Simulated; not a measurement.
Ru₂₈N (slab)

Input file:

```
crystal:
  lattice:
    - [5.412, 0.0, 0.0]
    - [2.706, 4.6869294853, 0.0]
    - [0.0, 0.0, 30.246]
  atoms:
    - { symbol: Ru, position: [0.0, 0.0, 0.287641341] }
    - { symbol: Ru, position: [0.0, 0.5, 0.287641341] }
    - { symbol: Ru, position: [0.5, 0.0, 0.287641341] }
    - { symbol: Ru, position: [0.5, 0.5, 0.287641341] }
    - { symbol: Ru, position: [0.1666666667, 0.1666666667, 0.3584275607] }
    - { symbol: Ru, position: [0.1666666667, 0.6666666667, 0.3584275607] }
    - { symbol: Ru, position: [0.6666666667, 0.1666666667, 0.3584275607] }
    - { symbol: Ru, position: [0.6666666667, 0.6666666667, 0.3584275607] }
    - { symbol: Ru, position: [0.0, 0.0, 0.4292137803] }
    - { symbol: Ru, position: [0.0, 0.5, 0.4292137803] }
    - { symbol: Ru, position: [0.5, 0.0, 0.4292137803] }
    - { symbol: Ru, position: [0.5, 0.5, 0.4292137803] }
    - { symbol: Ru, position: [0.1666666667, 0.1666666667, 0.5] }
    - { symbol: Ru, position: [0.1666666667, 0.6666666667, 0.5] }
    - { symbol: Ru, position: [0.6666666667, 0.1666666667, 0.5] }
    - { symbol: Ru, position: [0.6666666667, 0.6666666667, 0.5] }
    - { symbol: Ru, position: [0.0, 0.0, 0.5707862197] }
    - { symbol: Ru, position: [0.0, 0.5, 0.5707862197] }
    - { symbol: Ru, position: [0.5, 0.0, 0.5707862197] }
    - { symbol: Ru, position: [0.5, 0.5, 0.5707862197] }
    - { symbol: Ru, position: [0.1666666667, 0.1666666667, 0.6415724393] }
    - { symbol: Ru, position: [0.1666666667, 0.6666666667, 0.6415724393] }
    - { symbol: Ru, position: [0.6666666667, 0.1666666667, 0.6415724393] }
    - { symbol: Ru, position: [0.6666666667, 0.6666666667, 0.6415724393] }
    - { symbol: Ru, position: [0.0, 0.0, 0.712358659] }
    - { symbol: Ru, position: [0.0, 0.5, 0.712358659] }
    - { symbol: Ru, position: [0.5, 0.0, 0.712358659] }
    - { symbol: Ru, position: [0.5, 0.5, 0.712358659] }
    - { symbol: "N", position: [0.1666666667, 0.1666666667, 0.7470739933] }
scf:
  occupations: { method: gaussian, width: 0.1 }
output:
  forces: true
  stress: false
  efg: {}
  write_density: true
  write_potential: true
  elf: true
  volumetric_format: npy
hamiltonian:
  xc: lda
efield:
  axis: 3
  dipole_correction: true
kpoints:
  mp_grid: { grid: [8, 8, 1] }
relax:
  f_tol: 0.01
```

Run with:

```sh
dft run input.yaml --threads 8 --pin off --max-ram 20480MiB --backend cpu --events-out ev --progress --plain --runs-dir out
```

The fields are those of the relaxed geometry.

Computed without spin polarisation.

Level of theory: DFT LDA, scalar-relativistic, plane waves, PAW.

The density is the valence pseudo-density of a PAW calculation; it isn't the true density close to the nuclei.

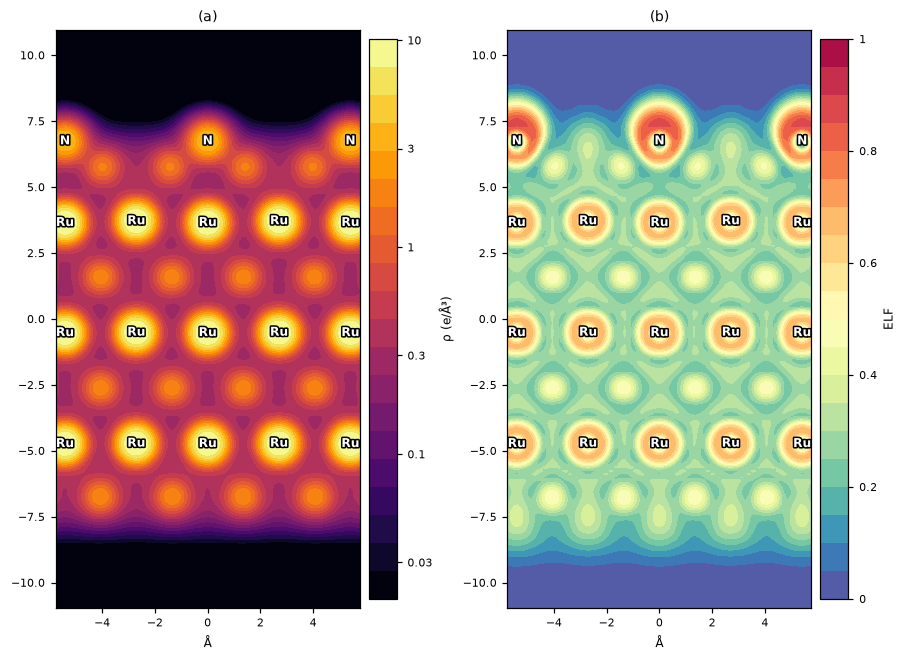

Figure 1. (a) valence electron density; (b) ELF on the (100) plane of the calculation cell, a cut from vacuum to vacuum.

**Read the bonding off the picture.**

- Atoms in the plane: Ru and N.
- Atoms just off the plane (Ru, 0.8 Å away) can leave unmarked features too.
- Ru–Ru (2.71 Å): ρ is about 0.39 e/Å³ halfway; the ELF is about 0.30 at the midpoint.
- The density dies away to nearly zero in the vacuum.
- The features right at Ru lie inside the PAW spheres, where the map follows smoothed inner orbitals and isn't to be read closely.

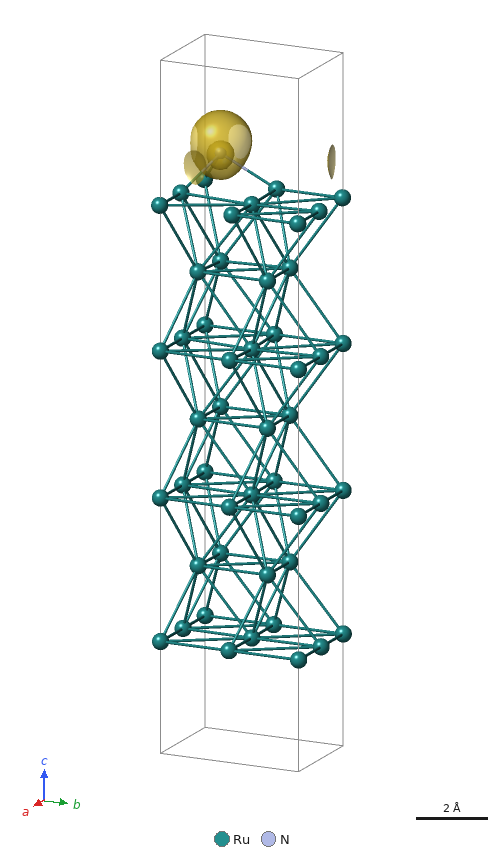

Figure 2. Isosurface of the electron localisation function at 0.65 (yellow), seen slightly off an axis. Only the valence region is drawn (cores and ρ < 0.01 e/Å³ removed). Sticks mark near contacts.

**Describe the localisation domains.**

At this value the surface marks out one region wrapped around N (its valence shell), counted in one cell of 29 atoms. Counts are for one cell; the picture repeats the cell along the surface. Along the contacts the grid gives the following. Ru–N (1.90 Å): the ELF peaks at about 0.80 in the valence shell of N, 0.6 Å from its nucleus, and drops to about 0.35 between the two atoms. Ru–Ru (2.53 Å): the ELF is about 0.35 at the midpoint.

**Does the calculation give a band gap?**

It is metallic or semimetallic at this level of theory: no gap opens.

The LDA relaxation behind this (29 atoms in its input) needed 2.3 min of wall time on 8 threads of Intel Xeon 6975P-C (Granite Rapids), with a peak memory of 8.3 GiB. The host was shared, and the program was a development build.
